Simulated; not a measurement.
## Molecular dynamics of ScZn12

The run: molecular dynamics of ScZn12 (disordered cell, 13 atoms in the cell). Method and program: DFT, PBE, plane waves, PAW.

The structure is a generated disordered packing, not a quenched model of a glass. The run did not end well. Figures and captions count atoms from 1; the log counts them from 0 in places.

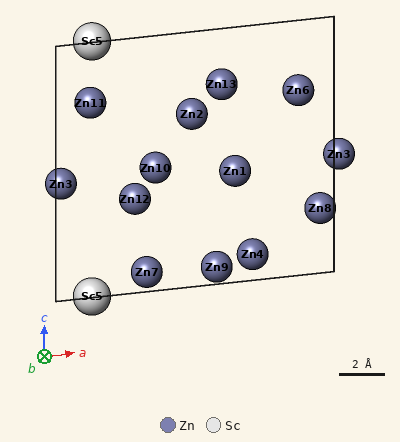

Fig. 1: The starting structure (spheres-only view of the cell of the calculation, along the b axis; atoms are numbered from 1 in the order of the input).

**The input**
```yaml
crystal:
  lattice:
    - [12.8892208, -1.17114641, 0.35408743]
    - [-1.64206805, 10.39352945, -1.14053474]
    - [1.37976272, -0.93769343, 11.57174533]
  atoms:
    - { symbol: Zn, position: [0.644391, 0.891631, 0.436599] }
    - { symbol: Zn, position: [0.488897, 0.570496, 0.67826] }
    - { symbol: Zn, position: [0.01812, 0.225695, 0.459874] }
    - { symbol: Zn, position: [0.707459, 0.090422, 0.102708] }
    - { symbol: Sc, position: [0.129572, 0.291486, 0.004796] }
    - { symbol: Zn, position: [0.871731, 0.914063, 0.726263] }
    - { symbol: Zn, position: [0.326826, 0.927324, 0.07764] }
    - { symbol: Zn, position: [0.950432, 0.708569, 0.254987] }
    - { symbol: Zn, position: [0.578234, 0.604424, 0.068733] }
    - { symbol: Zn, position: [0.358105, 0.125591, 0.483203] }
    - { symbol: Zn, position: [0.123898, 0.668988, 0.764699] }
    - { symbol: Zn, position: [0.284376, 0.65075, 0.369215] }
    - { symbol: Zn, position: [0.596124, 0.210985, 0.781873] }
kpoints:
  mp_grid: { grid: [2, 3, 3] }
magnetization:
  spin_polarized: false
scf:
  occupations: { method: fermi_dirac, width: 0.1 }
  max_iter: 60
hamiltonian:
  pseudopotentials: { kind: paw }
  xc: pbe
basis:
  ecutwfc: 420
md:
  timestep: 1.0
  n_steps: 8
  ensemble: nve
  temperature: 300.0
  initial_velocities: maxwell_boltzmann
  seed: 224308
```

Run as:
```bash
dft run input.yaml --threads 2 --pin off --max-ram 2560MiB --backend cpu --events-out ev --progress --plain --runs-dir out
```

**The program's output**
```
Warning: md: disabling space-group detection — thermal motion breaks the input geometry's symmetry, so no spatial operation reduces the k-mesh or symmetrises the density; time reversal is kept, so that k and −k are solved as one point where they differ and the mesh holds both, and exact exchange and, on two spinor components, a DFT+U term hold to it where the run has them: on two components no moment then forms, and a state that bears one, which a typed moment (crystal.atoms[].spin; refused beside efield: under a hybrid functional) reaches, can lie lower, under hf by electronvolts; crystal.symmetry.detect: false (a key that needs symmetry detection or time reversal refuses this as the deck is read) with time_reversal: false beside it drops time reversal too
Engine: dft, aarch64-unknown-linux-gnu
Pseudopotentials: kind: paw
Pseudopotential: Zn, paw, valence charge 12, recommended cutoff 420 eV (normal), Zn.paw
Pseudopotential: Sc, paw, valence charge 11, recommended cutoff 420 eV (normal), Sc.paw
Functional definition: PBE
  parameter kappa = 0.804
  parameter beta = 0.06672455060314922
  exchange = pbe_x(kappa = kappa, mu = beta*pi^2/3)
  correlation = pbe_c(beta = beta)
Crystal: 13 atoms, lattice volume = 1511.475 Å³
Basis set: ecut = 420 eV, 29583 PW (Γ), exchange–correlation on 180×144×160 points (8 copies of the dense FFT grid, shifted against one another)
Bands: 93, of which v1, the nominal top of the filled ones, is band 78 counted from 1 (77 counted from 0)
Symmetry: 1 space group operations
k-points: 10 of 18 (time reversal used)
Non-local potential: Zn, projectors of the file, l = 0: 2, l = 1: 2, l = 2: 3, l = 3: 1
Non-local potential: Sc, projectors of the file, l = 0: 3, l = 1: 2, l = 2: 3, l = 3: 1
PAW form: soft (Blöchl's): semilocal exchange-correlation on the pseudo side does not see the compensation charge
PAW one-centre angular grid: Zn, 590 points (default); XC on 64 Gauss nodes
PAW one-centre angular grid: Sc, 590 points (default); XC on 64 Gauss nodes
Initial density: superposition of atomic densities (neutral atoms: chi_scale 0, normalization atom), corrected by the library's trained network
Initial wavefunctions: pseudopotential atomic-orbital guess
Functional: x = pbe(κ = 0.804, μ = 0.2195149727645171), c = pbe(β = 0.06672455060314922)
SCF iter   1: F=—  HF=-41947.210705 eV  |F-HF|=—  |Δ(HF+E_count)|=         —  Δρ=3.35e-4  dr2=5.54e-3  ethr=1.77e-3  ⟨swp⟩=6.8  Hψ=3721  notcnv=0
preconditioner: auto → LDOS  [insulator: Δε(μ)=0.915 eV  Ē_g=7.082 eV  σ=0.100 eV  W_gap=0.89  n_scr=168 (ndim 8)  ℏωp=11.6 eV  f_vac=0.484  D(μ)=9.03/eV (n_scr^D=26)  ε∞_Penn≈3.7  β→1.0]
SCF iter   2: F=—  HF=-41947.213479 eV  |F-HF|=—  |Δ(HF+E_count)|=   2.77e-3  Δρ=4.32e-4  dr2=3.66e-3  ethr=3.57e-6  ⟨swp⟩=2.2  Hψ=1612  notcnv=0
SCF iter   3: F=—  HF=-41947.212993 eV  |F-HF|=—  |Δ(HF+E_count)|=   4.86e-4  Δρ=3.23e-4  dr2=1.88e-3  ethr=2.36e-6  ⟨swp⟩=2.0  Hψ=1660  notcnv=0
SCF iter   4: F=—  HF=-41947.212484 eV  |F-HF|=—  |Δ(HF+E_count)|=   5.09e-4  Δρ=1.43e-4  dr2=7.69e-4  ethr=1.21e-6  ⟨swp⟩=2.0  Hψ=1665  notcnv=0
SCF iter   5: F=—  HF=-41947.212388 eV  |F-HF|=—  |Δ(HF+E_count)|=   9.60e-5  Δρ=1.26e-4  dr2=4.31e-4  ethr=4.96e-7  ⟨swp⟩=3.0  Hψ=1740  notcnv=0
SCF iter   6: F=—  HF=-41947.212240 eV  |F-HF|=—  |Δ(HF+E_count)|=   1.48e-4  Δρ=4.67e-5  dr2=6.52e-5  ethr=2.78e-7  ⟨swp⟩=2.0  Hψ=1710  notcnv=0
SCF iter   7: F=—  HF=-41947.212260 eV  |F-HF|=—  |Δ(HF+E_count)|=   2.01e-5  Δρ=2.10e-5  dr2=9.99e-6  ethr=4.21e-8  ⟨swp⟩=2.0  Hψ=1750  notcnv=0
SCF iter   8: F=—  HF=-41947.212263 eV  |F-HF|=—  |Δ(HF+E_count)|=   2.24e-6  Δρ=7.32e-6  dr2=8.29e-7  ethr=6.45e-9  ⟨swp⟩=2.0  Hψ=1750  notcnv=0
SCF iter   9: F=—  HF=-41947.212264 eV  |F-HF|=—  |Δ(HF+E_count)|=   1.32e-6  Δρ=4.95e-6  dr2=3.11e-7  ethr=5.35e-10  ⟨swp⟩=2.7  Hψ=1757  notcnv=0
SCF iter  10: F=-41947.212264 eV  HF=-41947.212264 eV  |F-HF|=5.62e-8  |Δ(HF+E_count)|=   1.28e-7  Δρ=1.63e-6  dr2=3.53e-8  ethr=6.45e-11  ⟨swp⟩=3.0  Hψ=3537  notcnv=0
smearing: bands 77 to 81 share 1.003 electrons (they would hold 1.000 with every lower band full and every higher one empty; bands counted from 0; each is filled to between 0.0955 and 0.1049 of a full level; at each k-point the levels lie within 9.9e-3 eV, against a smearing width of 0.1000 eV). The entropy term TS of this state is 0.3277 eV
SCF 1 converged in 10 iterations: F = -41947.212264 eV  dr2 = 3.53e-8
  greatest PAW one-centre occupation: 0.998 electrons in one spin orbital (limit 2), on the Sc atom at site 4 (counted from 0), in its partial waves of l = 0
md step     0: t =     0.00 fs  T =   300.0 K  F+E_penalty+E_count = -41947.21226412 eV  E_kin = 0.465336 eV  conserved = -41946.74692813 eV  (10 SCF iters)
Initial density: handed on by an earlier stage of this run
Initial wavefunctions: those handed on with the density
iter 1 solved again at ethr=3.54e-9 eV; its pass at ethr=3.10e-3 eV (dr2=5.48e-6 eV) is discarded
SCF iter   1: F=—  HF=-41947.212146 eV  |F-HF|=—  |Δ(HF+E_count)|=         —  Δρ=1.39e-5  dr2=5.49e-6  ethr=3.54e-9  ⟨swp⟩=4.9  Hψ=3202  notcnv=0
preconditioner: auto → LDOS  [insulator: Δε(μ)=0.859 eV  Ē_g=7.041 eV  σ=0.100 eV  W_gap=0.89  n_scr=168 (ndim 8)  ℏωp=11.6 eV  f_vac=0.484  D(μ)=9.05/eV (n_scr^D=26)  ε∞_Penn≈3.7  β→1.0]
SCF iter   2: F=—  HF=-41947.212149 eV  |F-HF|=—  |Δ(HF+E_count)|=   3.25e-6  Δρ=1.48e-5  dr2=5.18e-6  ethr=3.54e-9  ⟨swp⟩=3.0  Hψ=1760  notcnv=0
SCF iter   3: F=-41947.212147 eV  HF=-41947.212147 eV  |F-HF|=6.93e-9  |Δ(HF+E_count)|=   1.55e-6  Δρ=1.36e-6  dr2=3.83e-8  ethr=6.45e-11  ⟨swp⟩=3.0  Hψ=3669  notcnv=0
smearing: bands 77 to 81 share 1.003 electrons (they would hold 1.000 with every lower band full and every higher one empty; bands counted from 0; each is filled to between 0.0955 and 0.1049 of a full level; at each k-point the levels lie within 9.9e-3 eV, against a smearing width of 0.1000 eV). The entropy term TS of this state is 0.3277 eV
SCF 2 converged in 3 iterations: F = -41947.212147 eV  dr2 = 3.83e-8
md step     1: t =     1.00 fs  T =   299.9 K  F+E_penalty+E_count = -41947.21214731 eV  E_kin = 0.465219 eV  conserved = -41946.74692801 eV  (3 SCF iters)
iter 1 solved again at ethr=3.79e-9 eV; its pass at ethr=3.10e-3 eV (dr2=5.88e-6 eV) is discarded
SCF iter   1: F=—  HF=-41947.212037 eV  |F-HF|=—  |Δ(HF+E_count)|=         —  Δρ=1.43e-5  dr2=5.87e-6  ethr=3.79e-9  ⟨swp⟩=4.0  Hψ=3187  notcnv=0
SCF iter   2: F=—  HF=-41947.212038 eV  |F-HF|=—  |Δ(HF+E_count)|=   1.55e-6  Δρ=1.52e-5  dr2=5.82e-6  ethr=3.79e-9  ⟨swp⟩=3.0  Hψ=1760  notcnv=0
SCF iter   3: F=—  HF=-41947.212037 eV  |F-HF|=—  |Δ(HF+E_count)|=   1.68e-6  Δρ=1.86e-6  dr2=1.09e-7  ethr=3.76e-9  ⟨swp⟩=3.0  Hψ=1750  notcnv=0
SCF iter   4: F=-41947.212037 eV  HF=-41947.212037 eV  |F-HF|=1.46e-8  |Δ(HF+E_count)|=   2.21e-8  Δρ=1.01e-6  dr2=1.71e-8  ethr=6.45e-11  ⟨swp⟩=4.0  Hψ=3290  notcnv=0
smearing: bands 77 to 81 share 1.003 electrons (they would hold 1.000 with every lower band full and every higher one empty; bands counted from 0; each is filled to between 0.0955 and 0.1049 of a full level; at each k-point the levels lie within 9.9e-3 eV, against a smearing width of 0.1000 eV). The entropy term TS of this state is 0.3277 eV
SCF 3 converged in 4 iterations: F = -41947.212037 eV  dr2 = 1.71e-8
md step     2: t =     2.00 fs  T =   299.9 K  F+E_penalty+E_count = -41947.21203669 eV  E_kin = 0.465109 eV  conserved = -41946.74692793 eV  (4 SCF iters)
iter 1 solved again at ethr=3.55e-9 eV; its pass at ethr=3.10e-3 eV (dr2=5.51e-6 eV) is discarded
SCF iter   1: F=—  HF=-41947.211934 eV  |F-HF|=—  |Δ(HF+E_count)|=         —  Δρ=1.40e-5  dr2=5.52e-6  ethr=3.55e-9  ⟨swp⟩=4.1  Hψ=3268  notcnv=0
SCF iter   2: F=—  HF=-41947.211934 eV  |F-HF|=—  |Δ(HF+E_count)|=   5.62e-7  Δρ=1.47e-5  dr2=5.11e-6  ethr=3.55e-9  ⟨swp⟩=3.0  Hψ=1760  notcnv=0
SCF iter   3: F=-41947.211932 eV  HF=-41947.211932 eV  |F-HF|=2.19e-9  |Δ(HF+E_count)|=   1.54e-6  Δρ=1.13e-6  dr2=2.80e-8  ethr=6.45e-11  ⟨swp⟩=3.0  Hψ=3669  notcnv=0
smearing: bands 77 to 81 share 1.003 electrons (they would hold 1.000 with every lower band full and every higher one empty; bands counted from 0; each is filled to between 0.0955 and 0.1049 of a full level; at each k-point the levels lie within 9.9e-3 eV, against a smearing width of 0.1000 eV). The entropy term TS of this state is 0.3277 eV
SCF 4 converged in 3 iterations: F = -41947.211932 eV  dr2 = 2.80e-8
md step     3: t =     3.00 fs  T =   299.8 K  F+E_penalty+E_count = -41947.21193223 eV  E_kin = 0.465004 eV  conserved = -41946.74692785 eV  (3 SCF iters)
iter 1 solved again at ethr=3.76e-9 eV; its pass at ethr=3.10e-3 eV (dr2=5.83e-6 eV) is discarded
SCF iter   1: F=—  HF=-41947.211838 eV  |F-HF|=—  |Δ(HF+E_count)|=         —  Δρ=1.42e-5  dr2=5.82e-6  ethr=3.76e-9  ⟨swp⟩=4.0  Hψ=3187  notcnv=0
SCF iter   2: F=—  HF=-41947.211836 eV  |F-HF|=—  |Δ(HF+E_count)|=   2.37e-6  Δρ=1.50e-5  dr2=5.71e-6  ethr=3.76e-9  ⟨swp⟩=3.0  Hψ=1760  notcnv=0
SCF iter   3: F=-41947.211834 eV  HF=-41947.211834 eV  |F-HF|=6.77e-8  |Δ(HF+E_count)|=   1.65e-6  Δρ=1.58e-6  dr2=9.90e-8  ethr=6.45e-11  ⟨swp⟩=3.0  Hψ=3669  notcnv=0
smearing: bands 77 to 81 share 1.003 electrons (they would hold 1.000 with every lower band full and every higher one empty; bands counted from 0; each is filled to between 0.0955 and 0.1049 of a full level; at each k-point the levels lie within 9.9e-3 eV, against a smearing width of 0.1000 eV). The entropy term TS of this state is 0.3277 eV
SCF 5 converged in 3 iterations: F = -41947.211834 eV  dr2 = 9.90e-8
md step     4: t =     4.00 fs  T =   299.7 K  F+E_penalty+E_count = -41947.21183390 eV  E_kin = 0.464906 eV  conserved = -41946.74692757 eV  (3 SCF iters)
iter 1 solved again at ethr=3.84e-9 eV; its pass at ethr=3.10e-3 eV (dr2=5.95e-6 eV) is discarded
SCF iter   1: F=—  HF=-41947.211748 eV  |F-HF|=—  |Δ(HF+E_count)|=         —  Δρ=1.42e-5  dr2=5.92e-6  ethr=3.84e-9  ⟨swp⟩=4.0  Hψ=3187  notcnv=0
SCF iter   2: F=—  HF=-41947.211744 eV  |F-HF|=—  |Δ(HF+E_count)|=   4.30e-6  Δρ=1.55e-5  dr2=6.38e-6  ethr=3.82e-9  ⟨swp⟩=3.0  Hψ=1760  notcnv=0
SCF iter   3: F=—  HF=-41947.211742 eV  |F-HF|=—  |Δ(HF+E_count)|=   1.85e-6  Δρ=1.74e-6  dr2=1.14e-7  ethr=3.82e-9  ⟨swp⟩=3.0  Hψ=1750  notcnv=0
SCF iter   4: F=-41947.211742 eV  HF=-41947.211742 eV  |F-HF|=8.60e-9  |Δ(HF+E_count)|=   2.47e-8  Δρ=7.85e-7  dr2=1.25e-8  ethr=6.45e-11  ⟨swp⟩=4.0  Hψ=2669  notcnv=0
smearing: bands 77 to 81 share 1.003 electrons (they would hold 1.000 with every lower band full and every higher one empty; bands counted from 0; each is filled to between 0.0955 and 0.1049 of a full level; at each k-point the levels lie within 9.9e-3 eV, against a smearing width of 0.1000 eV). The entropy term TS of this state is 0.3277 eV
SCF 6 converged in 4 iterations: F = -41947.211742 eV  dr2 = 1.25e-8
md step     5: t =     5.00 fs  T =   299.7 K  F+E_penalty+E_count = -41947.21174177 eV  E_kin = 0.464814 eV  conserved = -41946.74692750 eV  (4 SCF iters)
iter 1 solved again at ethr=3.53e-9 eV; its pass at ethr=3.10e-3 eV (dr2=5.47e-6 eV) is discarded
SCF iter   1: F=—  HF=-41947.211664 eV  |F-HF|=—  |Δ(HF+E_count)|=         —  Δρ=1.40e-5  dr2=5.48e-6  ethr=3.53e-9  ⟨swp⟩=4.1  Hψ=3268  notcnv=0
SCF iter   2: F=—  HF=-41947.211657 eV  |F-HF|=—  |Δ(HF+E_count)|=   6.55e-6  Δρ=1.46e-5  dr2=5.05e-6  ethr=3.53e-9  ⟨swp⟩=3.0  Hψ=1760  notcnv=0
```

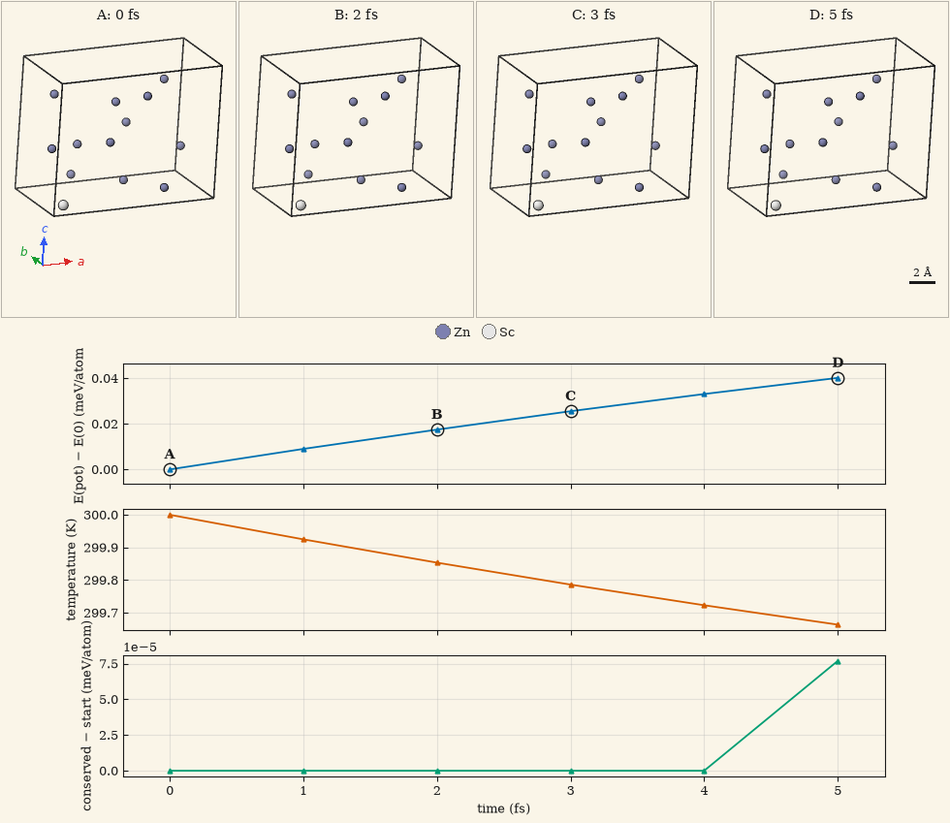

Fig. 2: Frames of the molecular dynamics (ball-and-stick, simulation cell, seen slightly off an axis) above the curves, on which the letters mark them. The trajectory kept here has 6 frames over 5 fs. The temperature starts at 300 K, ranges from 300 to 300 K and averages 300 K over the second half. The potential energy ends 0.0 meV/atom above its first value. The conserved quantity stays within 7.7e-05 meV/atom. With the common drift removed, the root-mean-square displacement is 0.02 Å, and Zn7 has moved furthest (0.03 Å).

**Trajectory as extended XYZ (Å, eV, eV/Å), 6 frames, from step=0 to step=5**
```
13
Lattice="12.8892 -1.1711 0.3541 -1.6421 10.3935 -1.1405 1.3798 -0.9377 11.5717" Properties=species:S:1:pos:R:3:forces:R:3 step=0 time_fs=0.0 energy=-41947.21226 temperature=300.0
Zn    7.4440    8.1031    4.2634   -0.0039  -0.0022  -0.0005
Zn    6.3005    4.7209    7.3711   -0.0044  -0.0067   0.0042
Zn    0.4975    1.8933    5.0705    0.0110  -0.0052  -0.0101
Zn    9.1118    0.0150    1.3359    0.0071  -0.0117  -0.0129
Sc    1.1981    2.8733   -0.2311   -0.0115   0.0084   0.0187
Zn   10.7370    7.7984    7.6703    0.0031   0.0194   0.0046
Zn    2.7969    9.1826   -0.0435   -0.0062   0.0033   0.0055
Zn   11.4386    6.0123    2.4790    0.0099  -0.0023  -0.0023
Zn    6.5553    5.5405    0.3107   -0.0134   0.0094  -0.0007
Zn    5.0762    0.4328    5.5751    0.0064  -0.0066   0.0005
Zn    1.5535    6.0910    8.1298    0.0123  -0.0086   0.0061
Zn    3.1062    6.0843    3.6310   -0.0021   0.0031  -0.0135
Zn    8.4159    0.7616    9.0181   -0.0081  -0.0003   0.0004
13
Lattice="12.8892 -1.1711 0.3541 -1.6421 10.3935 -1.1405 1.3798 -0.9377 11.5717" Properties=species:S:1:pos:R:3:forces:R:3 step=1 time_fs=1.0 energy=-41947.21215 temperature=299.9
Zn    7.4434    8.1029    4.2687   -0.0039  -0.0023  -0.0002
Zn    6.3033    4.7208    7.3702   -0.0043  -0.0066   0.0041
Zn    0.5004    1.8932    5.0681    0.0111  -0.0052  -0.0101
Zn    9.1135    0.0170    1.3372    0.0072  -0.0116  -0.0130
Sc    1.1983    2.8709   -0.2340   -0.0116   0.0081   0.0186
Zn   10.7367    7.7978    7.6693    0.0031   0.0194   0.0046
Zn    2.7944    9.1809   -0.0485   -0.0064   0.0034   0.0053
Zn   11.4374    6.0111    2.4800    0.0099  -0.0023  -0.0022
Zn    6.5539    5.5419    0.3125   -0.0134   0.0094  -0.0007
Zn    5.0759    0.4342    5.5730    0.0063  -0.0065   0.0006
Zn    1.5522    6.0904    8.1304    0.0123  -0.0086   0.0062
Zn    3.1077    6.0849    3.6335   -0.0020   0.0031  -0.0133
Zn    8.4144    0.7623    9.0190   -0.0081  -0.0003   0.0003
13
Lattice="12.8892 -1.1711 0.3541 -1.6421 10.3935 -1.1405 1.3798 -0.9377 11.5717" Properties=species:S:1:pos:R:3:forces:R:3 step=2 time_fs=2.0 energy=-41947.21204 temperature=299.9
Zn    7.4428    8.1028    4.2739   -0.0040  -0.0024   0.0000
Zn    6.3061    4.7207    7.3694   -0.0042  -0.0065   0.0040
Zn    0.5033    1.8930    5.0656    0.0111  -0.0052  -0.0102
Zn    9.1152    0.0191    1.3384    0.0073  -0.0115  -0.0131
Sc    1.1986    2.8685   -0.2370   -0.0117   0.0078   0.0184
Zn   10.7364    7.7973    7.6684    0.0031   0.0193   0.0045
Zn    2.7919    9.1792   -0.0534   -0.0066   0.0034   0.0051
Zn   11.4362    6.0099    2.4810    0.0098  -0.0022  -0.0022
Zn    6.5525    5.5434    0.3142   -0.0134   0.0093  -0.0007
Zn    5.0757    0.4356    5.5710    0.0062  -0.0065   0.0007
Zn    1.5509    6.0897    8.1311    0.0123  -0.0085   0.0062
Zn    3.1092    6.0854    3.6360   -0.0018   0.0032  -0.0131
Zn    8.4130    0.7631    9.0199   -0.0082  -0.0003   0.0003
13
Lattice="12.8892 -1.1711 0.3541 -1.6421 10.3935 -1.1405 1.3798 -0.9377 11.5717" Properties=species:S:1:pos:R:3:forces:R:3 step=3 time_fs=3.0 energy=-41947.21193 temperature=299.8
Zn    7.4422    8.1026    4.2791   -0.0040  -0.0025   0.0003
Zn    6.3089    4.7206    7.3685   -0.0042  -0.0065   0.0039
Zn    0.5063    1.8928    5.0631    0.0112  -0.0051  -0.0102
Zn    9.1169    0.0211    1.3397    0.0075  -0.0114  -0.0131
Sc    1.1988    2.8660   -0.2400   -0.0118   0.0074   0.0182
Zn   10.7361    7.7967    7.6674    0.0031   0.0193   0.0045
Zn    2.7894    9.1776   -0.0584   -0.0068   0.0035   0.0048
Zn   11.4350    6.0087    2.4820    0.0097  -0.0021  -0.0022
Zn    6.5510    5.5449    0.3159   -0.0134   0.0093  -0.0007
Zn    5.0754    0.4370    5.5690    0.0062  -0.0064   0.0008
Zn    1.5496    6.0891    8.1318    0.0124  -0.0084   0.0063
Zn    3.1107    6.0859    3.6385   -0.0016   0.0032  -0.0128
Zn    8.4115    0.7638    9.0209   -0.0082  -0.0003   0.0002
13
Lattice="12.8892 -1.1711 0.3541 -1.6421 10.3935 -1.1405 1.3798 -0.9377 11.5717" Properties=species:S:1:pos:R:3:forces:R:3 step=4 time_fs=4.0 energy=-41947.21183 temperature=299.7
Zn    7.4416    8.1024    4.2843   -0.0040  -0.0026   0.0006
Zn    6.3117    4.7205    7.3677   -0.0041  -0.0064   0.0039
Zn    0.5092    1.8927    5.0607    0.0113  -0.0051  -0.0102
Zn    9.1186    0.0232    1.3410    0.0076  -0.0113  -0.0132
Sc    1.1991    2.8636   -0.2429   -0.0119   0.0071   0.0180
Zn   10.7358    7.7962    7.6665    0.0031   0.0193   0.0044
Zn    2.7869    9.1759   -0.0634   -0.0070   0.0036   0.0046
Zn   11.4337    6.0074    2.4829    0.0096  -0.0021  -0.0021
Zn    6.5496    5.5464    0.3176   -0.0134   0.0092  -0.0007
Zn    5.0752    0.4383    5.5669    0.0061  -0.0064   0.0009
Zn    1.5483    6.0884    8.1325    0.0124  -0.0084   0.0063
Zn    3.1122    6.0864    3.6411   -0.0015   0.0033  -0.0126
Zn    8.4100    0.7646    9.0218   -0.0083  -0.0003   0.0001
13
Lattice="12.8892 -1.1711 0.3541 -1.6421 10.3935 -1.1405 1.3798 -0.9377 11.5717" Properties=species:S:1:pos:R:3:forces:R:3 step=5 time_fs=5.0 energy=-41947.21174 temperature=299.7
Zn    7.4410    8.1022    4.2896   -0.0040  -0.0027   0.0008
Zn    6.3145    4.7204    7.3668   -0.0041  -0.0063   0.0038
Zn    0.5122    1.8925    5.0582    0.0114  -0.0051  -0.0102
Zn    9.1203    0.0252    1.3423    0.0077  -0.0112  -0.0133
Sc    1.1994    2.8612   -0.2459   -0.0119   0.0068   0.0178
Zn   10.7355    7.7957    7.6655    0.0031   0.0193   0.0044
Zn    2.7844    9.1742   -0.0684   -0.0071   0.0037   0.0044
Zn   11.4325    6.0062    2.4839    0.0095  -0.0020  -0.0021
Zn    6.5482    5.5479    0.3193   -0.0134   0.0092  -0.0007
Zn    5.0749    0.4397    5.5649    0.0060  -0.0063   0.0010
Zn    1.5470    6.0878    8.1332    0.0124  -0.0083   0.0064
Zn    3.1137    6.0870    3.6436   -0.0013   0.0033  -0.0124
Zn    8.4085    0.7654    9.0227   -0.0083  -0.0003   0.0001
```

**What the run reported**

```csv
quantity,value
outcome,stopped at the time limit
mean temperature over the second half,300 K
trajectory,"5 steps, 5 fs"
ensemble,nve
temperature in the input,300.0 K
time step,1.0 fs
hardware,"2 threads of Arm Neoverse V1, 24 GiB of memory available, shared host"
wall time,6.8 min (CPU time 14 min)
peak memory,2.2 GiB
```

**Diagnosis**

The input was spoiled on purpose: a lattice typed in bohr (`crystal.lattice`). Numbers in bohr are read as ångström, so the cell is 1.89 times too large and the atoms hardly bond. The run was cut off by its time limit, so the output is incomplete.
